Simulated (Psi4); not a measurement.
# MP3/def2-TZVPP (core potential) run of RbI (SMILES [Rb][I])

Aim: the vertical singlet–triplet gap of RbI at MP3/def2-TZVPP (core potential), from 2 runs. 

The results are computed with Psi4 1.11.

2 further runs of the same task are left out: 2 set aside as unsound or not needed.

## 1. The system as given

RbI has 2 atoms, charge 0, and is taken as a singlet. SMILES: `[Rb][I]`. Geometry: the measured bond length.

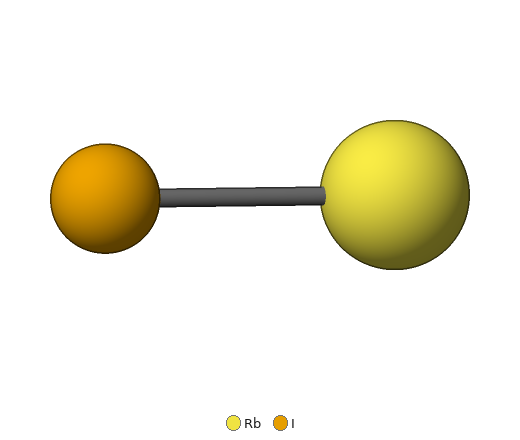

The structure, seen from a chosen angle (rubidium yellow, iodine amber).

## 2. The energy at MP3/def2-TZVPP (core potential)

File input.inp:

```
memory 1.6 GB

molecule mol {
  Rb
  I 1 3.176879
  symmetry c1
}

set {
  basis def2-TZVPP
  puream true
  e_convergence 1e-09
  d_convergence 1e-08
  scf_type pk
  num_frozen_docc 4
  mp_type conv
}

e_tot, wfn = energy("mp3", return_wfn=True)
```

Started as:

```
$ psi4 input.inp input.out -n 1
```

input.out:

```text
[...]
    !!!  WARNING: ECP capability is in beta. Please check occupations closely.  !!!
[...]
  Running in c1 symmetry.
[...]
  Nuclear repulsion =   37.478566983744109
[...]
  Multiplicity = 1
[...]
  Nalpha       = 17
  Nbeta        = 17
[...]
    Number of basis functions: 90
[...]
   @RHF iter   1:  -320.38608292294509   -3.52069e+00   7.03487e-03 ADIIS/DIIS
[...]
   @RHF iter  10:  -320.55616232708530   -3.94493e-11   8.86801e-09 DIIS
[...]
    Orbital Energies [Eh]
    ---------------------
    Doubly Occupied:
       1A     -7.619272     2A     -5.467716     3A     -5.467383
       4A     -5.467383     5A     -2.161875     6A     -2.161593
       7A     -2.161593     8A     -2.161222     9A     -2.161222
      10A     -1.593753    11A     -0.833530    12A     -0.828229
      13A     -0.828229    14A     -0.760912    15A     -0.292984
      16A     -0.282731    17A     -0.282731
[...]
  @RHF Final Energy:  -320.55616232708530
   => Energetics <=
    Nuclear Repulsion Energy =             37.4785669837441091
    One-Electron Energy =                -635.0047470084111865
    Two-Electron Energy =                 276.9700176975817385
    Total Energy =                       -320.5561623270853033
[...]
 Multipole Moments:
 ------------------------------------------------------------------------------------
     Multipole            Electronic (a.u.)      Nuclear  (a.u.)        Total (a.u.)
 ------------------------------------------------------------------------------------
 L = 1.  Multiply by 2.5417464519 to convert [e a0] to [Debye]
 Dipole X            :          0.0000000            0.0000000            0.0000000
 Dipole Y            :         -0.0000000            0.0000000           -0.0000000
 Dipole Z            :        -32.5768660           27.7943336           -4.7825324
 Magnitude           :                                                    4.7825324
[...]
	SCS-MP2 Total Energy (a.u.)        :  -321.08807910682447
	SOS-MP2 Total Energy (a.u.)        :  -321.05694074315142
[...]
	SOS-PI-MP2 Total Energy (a.u.)     :  -321.09546215977190
[...]
	MP2 Total Energy (a.u.)            :  -321.15035583417034
[...]
	SCS-MP3 Total Energy (a.u.)        :  -321.08124082607719
[...]
	MP3 Total Energy (a.u.)            :  -321.12300271118136
[...]
```

It took 14 s on 1 thread of Intel Xeon Platinum 8259CL at 2.50GHz (Skylake/Cascade Lake), shared host; peak memory 0.63 GiB.

## 3. The triplet, same level

File input.json:

```json
{
 "schema_name": "qcschema_input",
 "schema_version": 1,
 "molecule": {
  "schema_name": "qcschema_molecule",
  "schema_version": 2,
  "symbols": ["Rb", "I"],
  "geometry": [0.0, 0.0, 0.0, 0.0, 0.0, 6.00343124],
  "molecular_charge": 0,
  "molecular_multiplicity": 3,
  "fix_symmetry": "c1",
  "fix_com": true,
  "fix_orientation": true
 },
 "driver": "energy",
 "model": {
  "method": "mp3",
  "basis": "def2-TZVPP"
 },
 "keywords": {
  "reference": "uhf",
  "puream": true,
  "e_convergence": 1e-09,
  "d_convergence": 1e-08,
  "scf_type": "pk",
  "num_frozen_docc": 4,
  "maxiter": 100,
  "mp_type": "conv"
 }
}
```

Started as:

```
$ psi4 --qcschema input.json -n 1 --memory 1600MB
```

stdout:

```text
[...]
    !!!  WARNING: ECP capability is in beta. Please check occupations closely.  !!!
[...]
  Running in c1 symmetry.
[...]
  Nuclear repulsion =   37.478567006957171
[...]
  Multiplicity = 3
[...]
  Nalpha       = 18
  Nbeta        = 16
[...]
    Number of basis functions: 90
[...]
   @UHF iter   1:  -320.34940771853292   -3.48399e+00   5.45864e-03 ADIIS/DIIS
[...]
   @UHF iter  13:  -320.43903881510624   -1.81899e-11   5.06756e-09 DIIS
[...]
   @S^2 Observed:                2.009933207E+00
[...]
    Orbital Energies [Eh]
    ---------------------
    Alpha Occupied:
       1A     -7.798557     2A     -5.661008     3A     -5.638978
       4A     -5.638720     5A     -2.351508     6A     -2.345601
       7A     -2.345361     8A     -2.327801     9A     -2.327690
      10A     -1.575916    11A     -0.966279    12A     -0.810061
      13A     -0.807126    14A     -0.806646    15A     -0.496081
      16A     -0.442029    17A     -0.436269    18A     -0.127650
    Alpha Virtual:
      19A      0.014139    20A      0.017134    21A      0.021722
      22A      0.035931    23A      0.036018    24A      0.036961
      25A      0.038483    26A      0.038764    27A      0.065836
[...]
  @UHF Final Energy:  -320.43903881510624
   => Energetics <=
    Nuclear Repulsion Energy =             37.4785670069571708
    One-Electron Energy =                -630.8492114755339344
    Two-Electron Energy =                 272.9316056534705126
    Total Energy =                       -320.4390388151062439
  UHF NO Occupations:
  HONO-2 :   16  A 1.9962398
  HONO-1 :   17  A 1.0000000
[...]
 Multipole Moments:
 ------------------------------------------------------------------------------------
     Multipole            Electronic (a.u.)      Nuclear  (a.u.)        Total (a.u.)
 ------------------------------------------------------------------------------------
 L = 1.  Multiply by 2.5417464519 to convert [e a0] to [Debye]
 Dipole X            :          0.0000002            0.0000000            0.0000002
 Dipole Y            :          0.0000006            0.0000000            0.0000006
 Dipole Z            :       -148.6482455          150.0857810            1.4375355
 Magnitude           :                                                    1.4375355
[...]
	SCS-MP2 Total Energy (a.u.)        :  -320.94790248303372
	SOS-MP2 Total Energy (a.u.)        :  -320.91751952067034
[...]
	SOS-PI-MP2 Total Energy (a.u.)     :  -320.95432572879065
[...]
	MP2 Total Energy (a.u.)            :  -321.00866840776030
[...]
	SCS-MP3 Total Energy (a.u.)        :  -320.94249973900241
[...]
	MP3 Total Energy (a.u.)            :  -320.98705743163521
[...]
```

The result, in JSON:

```text
{
 "driver": "energy",
 "model": {
  "method": "mp3",
  "basis": "def2-TZVPP"
 },
 "success": true,
 "return_result": -320.9870574316352,
 "properties": {
  "calcinfo_nbasis": 90,
  "calcinfo_nmo": 90,
  "calcinfo_nalpha": 18,
  "calcinfo_nbeta": 16,
  "calcinfo_natom": 2,
  "nuclear_repulsion_energy": 37.47856700695717,
  "return_energy": -320.9870574316352,
  "scf_one_electron_energy": -630.8492114755339,
  "scf_two_electron_energy": 272.9316056534705,
  "scf_dipole_moment": [1.7331006358221559e-07, 5.867984247263756e-07, 1.4375355348855692],
  "scf_total_energy": -320.43903881510624,
  "scf_iterations": 13,
  "mp2_same_spin_correlation_energy": -0.2015675114509321,
  "mp2_opposite_spin_correlation_energy": -0.36806208120314055,
  "mp2_singles_energy": 0.0,
  "mp2_doubles_energy": -0.5696295926540726,
  "mp2_correlation_energy": -0.5696295926540529,
  "mp2_total_energy": -321.0086684077603
 }
}
```

Run time: 27 s. Hardware: 1 thread of Intel Xeon Platinum 8259CL at 2.50GHz (Skylake/Cascade Lake), shared host; peak memory 0.7 GiB.

## 4. Summary of results

Level: MP3/def2-TZVPP (core potential), 4 core orbitals frozen.

| quantity | value |
| --- | --- |
| singlet: total energy | -321.12300 Eh |
| singlet: HOMO energy (Hartree–Fock orbitals) | -7.69 eV |
| singlet: LUMO energy (Hartree–Fock orbitals) | -0.41 eV |
| singlet: HOMO–LUMO gap (Hartree–Fock orbitals) | 7.29 eV |
| singlet: correlation energy (4 core orbitals frozen) | -566.8 mEh |
| triplet: total energy | -320.98706 Eh |
| triplet: HOMO energy (Hartree–Fock orbitals) (highest over α and β) | -3.47 eV |
| triplet: LUMO energy (Hartree–Fock orbitals) (lowest over α and β) | -2.36 eV |
| triplet: correlation energy (4 core orbitals frozen) | -548.0 mEh |
| triplet: ⟨S²⟩ of the reference determinant | 2.010 |
| vertical energy of the triplet above the singlet | 3.699 eV |

What this shows: At this shape the triplet lies 3.70 eV (85 kcal/mol) above the singlet.
